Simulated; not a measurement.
# Calculations on HfNb₂O₇

## 1. Relaxation

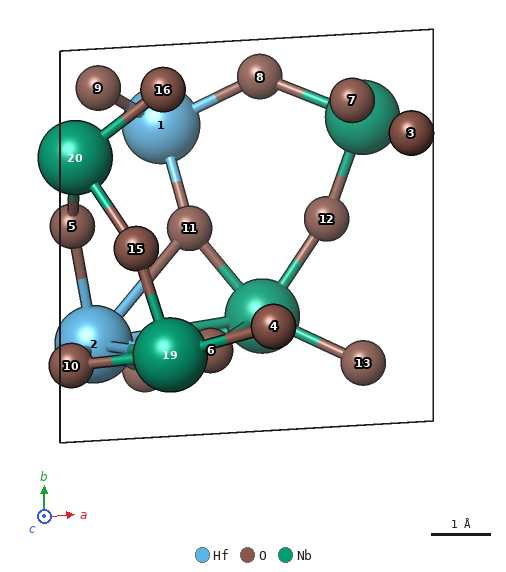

This is the input geometry for a relaxation of an amorphous cell of composition HfNb₂O₇ (coarse preliminary run). A ball-and-stick model of the cell of the calculation, seen along the c axis.

Case: the quenched liquid.

All numbers below come from DFT PBE, scalar-relativistic, plane waves, PAW.

The input:
```yaml
crystal:
  lattice:
    - [6.400765, 0.192799, -0.052575]
    - [0.192799, 6.705311, -0.091376]
    - [-0.052575, -0.091376, 6.563838]
  atoms:
    - { symbol: Hf, position: [0.2706546967, 0.7966000541, 0.0845796178] }
    - { symbol: Hf, position: [0.0903092763, 0.2468724207, 0.3647253089] }
    - { symbol: O, position: [0.9412292386, 0.7382914095, 0.9881821121] }
    - { symbol: O, position: [0.5719218236, 0.265213706, 0.9274089769] }
    - { symbol: O, position: [0.033240105, 0.5512986406, 0.4645013274] }
    - { symbol: O, position: [0.4032318615, 0.2134663634, 0.4874185249] }
    - { symbol: O, position: [0.7825989698, 0.8305205241, 0.5701192488] }
    - { symbol: O, position: [0.5350507384, 0.9051546318, 0.1746294501] }
    - { symbol: O, position: [0.102735424, 0.8999833322, 0.3192429451] }
    - { symbol: O, position: [0.030337711, 0.1957419337, 0.654125247] }
    - { symbol: O, position: [0.3471777654, 0.5283531495, 0.2057559705] }
    - { symbol: O, position: [0.7141107074, 0.531915091, 0.2263281489] }
    - { symbol: O, position: [0.8121510093, 0.1587068702, 0.2572755235] }
    - { symbol: O, position: [0.2272172664, 0.1744963155, 0.0778992843] }
    - { symbol: O, position: [0.2045685904, 0.4845054593, 0.7984680987] }
    - { symbol: O, position: [0.2761054347, 0.886336917, 0.7684171865] }
    - { symbol: Nb, position: [0.8101822589, 0.7857894121, 0.278381022] }
    - { symbol: Nb, position: [0.5418394856, 0.2935759265, 0.2021405357] }
    - { symbol: Nb, position: [0.2955110719, 0.2078871329, 0.7857398858] }
    - { symbol: Nb, position: [0.0408431922, 0.7260072811, 0.6864767875] }
  symmetry: { detect: false }
basis:
  ecutwfc: 420
kpoints:
  mp_grid: { grid: [1, 1, 1], shift: [0.25, 0.25, 0.25] }
hamiltonian:
  xc: pbe
scf:
  occupations: { method: gaussian, width: 0.1 }
  lower_state_search: "off"
output:
  forces: true
  stress: true
  eigenvalues: true
relax:
  adjacent_minimum: "off"
  f_tol: 0.04
  max_steps: 70
  cell: { stress_tol: 0.3 }
```

Run as
```bash
dft run input.yaml --threads 2 --pin off --max-ram 5120MiB --backend cpu --events-out ev --progress --plain --runs-dir out
```

### Where does the relaxation end?

The energy falls by 144 meV per atom in 18 accepted moves (21 points after the start). Largest force component left free by the constraints: 1.7 eV/Å at the start, 0.022 eV/Å at the end. The pressure goes from 0.04 to 0.03 GPa. The line search rejected the trial step at point 11 of the run, counted from 0. At 2 points the geometry stayed and the basis and grid were re-selected for the new cell (energy shift of 5.1 meV per atom at most each time). The atom that moves furthest relative to the cell is Nb20 (0.66 Å roughly along [−1 3 −1]). Largest moves by element: Nb 0.66 Å, O 0.58 Å, Hf 0.19 Å. The volume changes by −2.8 %, with a 6.404 → 6.824 Å (+6.6 %), b 6.709 → 6.314 Å (−5.9 %), c 6.565 → 6.459 Å (−1.6 %), α 91.6° → 99.7°, β 91.0° → 86.2°, γ 86.6° → 89.1°. Near-neighbour distances that change, for instance: O15–Nb20 2.026 → 3.168 Å, O10–Nb20 3.161 → 2.060 Å, O5–Nb17 2.407 → 3.294 Å, Hf1–O15 2.820 → 2.059 Å. New near contacts form: O10–Nb20 (3.16 → 2.06 Å). Near contacts open: O15–Nb20 (2.03 → 3.17 Å), O5–Nb17 (2.41 → 3.29 Å). Bond angles that change, for instance: Hf1–Nb20–O5 142.1° → 98.1°, O7–Nb20–O16 124.8° → 162.9°, Hf2–O5–Nb20 144.5° → 176.9°.

Step by step:

```csv
step,"E − E(0), meV/atom","largest force component, eV/Å","pressure, GPa","volume, Å³/atom",note
0,0.00,1.7352,0.04,14.070,
1,-57.19,1.6464,-0.37,14.012,
2,-81.02,0.9565,0.50,13.716,
3,-97.25,0.7498,1.22,13.372,
4,-109.92,1.2137,0.26,13.408,
5,-115.72,0.4460,-0.83,13.472,
6,-124.00,0.6189,0.18,13.560,
7,-128.19,0.4645,0.11,13.622,
8,-131.01,0.8257,0.65,13.640,
9,-134.89,0.6622,-0.74,13.726,
10,-136.57,0.3147,0.39,13.565,
11,-133.98,0.5394,1.00,13.521,rejected
12,-137.95,0.1210,0.06,13.601,
13,-138.05,0.0534,-0.03,13.630,
14,-138.18,0.0405,-0.01,13.617,
15,-138.20,0.0242,-0.01,13.616,
16,-143.25,0.0264,0.43,13.616,"same geometry, new basis"
17,-143.57,0.1263,-0.41,13.694,
18,-143.80,0.0582,0.02,13.673,
19,-143.79,0.0648,0.06,13.680,
20,-143.81,0.0227,-0.01,13.681,
21,-144.12,0.0225,0.03,13.681,"same geometry, new basis"
```

The structure at the end:

```xyz
20
Lattice="6.8206 0.0562 0.2158 0.0674 6.2899 -0.5422 0.2335 -0.5360 6.4325" Properties=species:S:1:pos:R:3 pbc="T T T"
Hf    1.9276    4.8642    0.0535
Hf    0.5729    1.2826    2.3214
O     6.7170    4.6250    5.9120
O     4.1114    0.9628    5.7915
O     0.4465    3.1078    3.0850
O     2.7551    1.1492    3.0618
O     5.3216    5.0572    3.2215
O     3.7740    5.6500    0.5472
O     0.6526    5.3176    1.6112
O     0.4334    0.5364    4.2432
O     2.7050    3.2595    1.3047
O     5.1927    3.2497    1.0587
O     5.4761    0.9651    2.0011
O     1.6828    0.8803    0.6210
O     1.8983    2.5869    5.4196
O     2.1965    5.0949    4.4560
Nb    5.4363    5.0303    1.2979
Nb    3.7291    1.7133    1.2521
Nb    2.3784    0.8801    4.9374
Nb    0.2475    4.7871    3.8488
```

After the run, drawn alike:

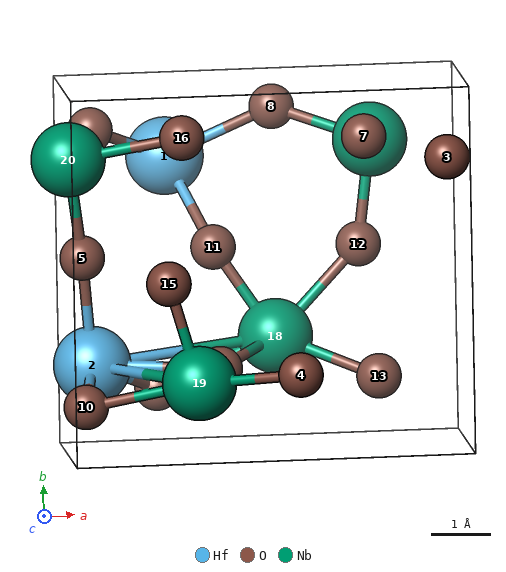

Limits of the set-up: the periodic images lie only 6.4 Å apart, so the values are limited by the cell's size.

## 2. Dynamics

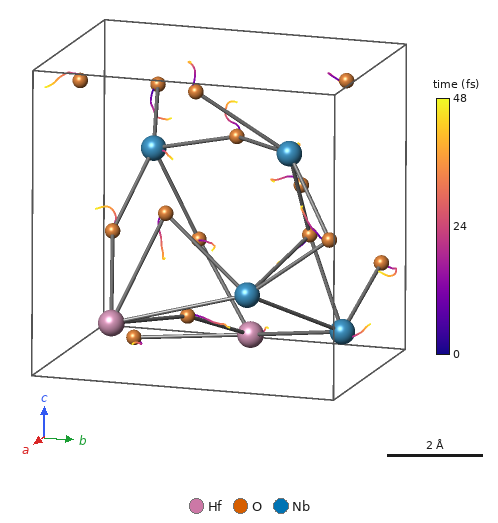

First-principles dynamics of an amorphous cell of composition HfNb2O7 (20 atoms in the cell), 48 fs long. Lines trace each atom's path, coloured by time; spheres stand at the starting positions. Seen slightly off an axis in the simulation cell.

Method: DFT PBE, scalar-relativistic, plane waves, PAW. Run with plane-wave cutoff 320 eV; k-point mesh 1 × 1 × 1; Fermi-Dirac smearing 0.328 eV; volume 1.05 times that of the reference cell; set temperature 3800 K; time step 2 fs.

> How do the atoms move?

Root-mean-square distances from the starting positions over the second half, with the common drift of all atoms taken out: O 0.75 Å, Nb 0.38 Å, Hf 0.28 Å. The run lasts only 48 fs, too short to tell vibration from diffusion. The mean temperature in the second half is 4904 K (standard deviation 479 K). The potential energy in the second half lies on average 505 meV per atom below the first frame. The mean pressure there is 15.1 GPa.

Limits of the set-up: the cutoff lies below the recommended one; the periodic images lie only 6.4 Å apart, so the values are limited by the cell's size.

## 3. Dynamics

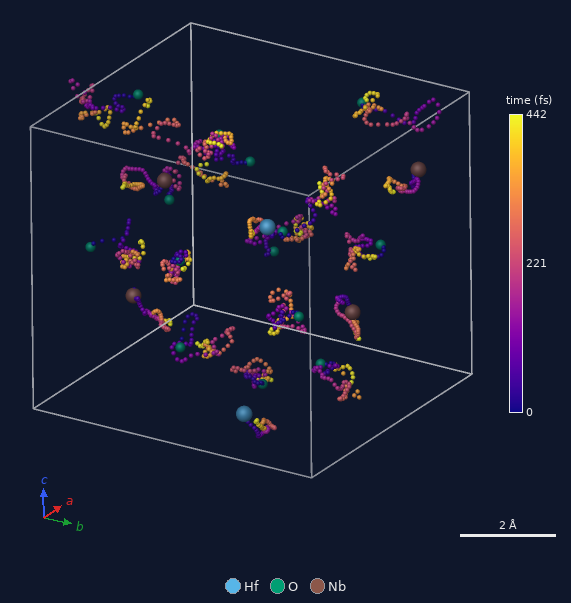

Molecular dynamics of an amorphous cell of composition HfNb2O7 (20 atoms in the cell), 442 fs long. It starts from the last geometry of an earlier run, with fresh velocities. Dots mark each atom's position at evenly spaced times, coloured by time; spheres stand at the starting positions. Seen from a free direction in the simulation cell.

The calculation used an electronic-structure code, DFT PBE, scalar-relativistic, plane waves, PAW. Set-up: plane-wave cutoff 420 eV; k-point mesh 1 × 1 × 1; Fermi-Dirac smearing 0.236 eV; volume 1.05 times that of the reference cell; set temperature 2740 K; time step 2 fs.

Input file:
```yaml
crystal:
  lattice:
    - [6.400765, 0.192799, -0.052575]
    - [0.192799, 6.705311, -0.091376]
    - [-0.052575, -0.091376, 6.563838]
  atoms:
    - { symbol: Hf, position: [0.2268155809, 0.627693327, 0.0519695814] }
    - { symbol: Hf, position: [0.9956867034, 0.2710654158, 0.3442900699] }
    - { symbol: O, position: [0.788494514, 0.7372326365, 0.9755476427] }
    - { symbol: O, position: [0.4645452832, 0.5197186763, 0.8325094695] }
    - { symbol: O, position: [0.7750665823, 0.4541821422, 0.4541246066] }
    - { symbol: O, position: [0.2445078933, 0.0700670331, 0.5004140471] }
    - { symbol: O, position: [0.6634445505, 0.8713380303, 0.5507640716] }
    - { symbol: O, position: [0.4563652152, 0.7718524304, 0.1805706007] }
    - { symbol: O, position: [0.0405448574, 0.8035075487, 0.2695865424] }
    - { symbol: O, position: [0.9356109388, 0.1360338856, 0.6610337305] }
    - { symbol: O, position: [0.2715171326, 0.3743396844, 0.2093544309] }
    - { symbol: O, position: [0.8811075018, 0.4478622296, 0.1122493037] }
    - { symbol: O, position: [0.7567459608, 0.0933581309, 0.2694852076] }
    - { symbol: O, position: [0.4480090499, 0.128498206, 0.9806469262] }
    - { symbol: O, position: [0.1123386727, 0.4322330433, 0.8048912468] }
    - { symbol: O, position: [0.1363712428, 0.7932056648, 0.7013043842] }
    - { symbol: Nb, position: [0.7403685179, 0.7233418255, 0.2471789676] }
    - { symbol: Nb, position: [0.4655119892, 0.094541665, 0.2530797793] }
    - { symbol: Nb, position: [0.353283283, 0.2762585528, 0.7464365984] }
    - { symbol: Nb, position: [0.8802473482, 0.8841554858, 0.7405533831] }
  symmetry: { detect: false }
basis:
  ecutwfc: 420
  xc_grid: 1
kpoints:
  mp_grid: { grid: [1, 1, 1], shift: [0.0, 0.0, 0.0] }
hamiltonian:
  xc: pbe
scf:
  occupations: { method: fermi_dirac, width: 0.2361 }
  lower_state_search: "off"
  convergence: { dr2_threshold: 1.0e-05 }
output:
  forces: true
  stress: true
md:
  timestep: 2.0
  n_steps: 221
  ensemble: nvt_langevin
  friction: 0.03
  temperature: 2740.0
  initial_velocities: maxwell_boltzmann
  seed: 95271
```

Launched with:
```bash
dft run input.yaml --threads 2 --pin off --max-ram 5120MiB --backend cpu --events-out ev --progress --plain --runs-dir out
```

Describe the motion.

Root-mean-square distances from the starting positions over the second half, with the common drift of all atoms taken out: O 1.24 Å, Nb 0.87 Å, Hf 0.56 Å. Against the typical shortest distance between atoms in the first frame, about 1.9 Å these are large excursions, but over 442 fs one can't yet tell strong vibration from the start of diffusion. 3 of the 20 free atoms end more than three quarters of that spacing from the start. The mean temperature in the second half is 2619 K (standard deviation 628 K). The potential energy in the second half lies on average 191 meV per atom below the first frame. The mean pressure there is 2.8 GPa.

Limits of the set-up: the periodic images lie only 6.4 Å apart, so the values are limited by the cell's size.

Wall time of the runs with 20 atoms in the input: PBE cell relaxation, 78 s; PBE dynamics run (2 runs), 21 s to 4 min each. They ran on 2 threads of Arm Neoverse V2. Each time covers all that its run computed. The hosts were shared with other jobs. The program was a development build.
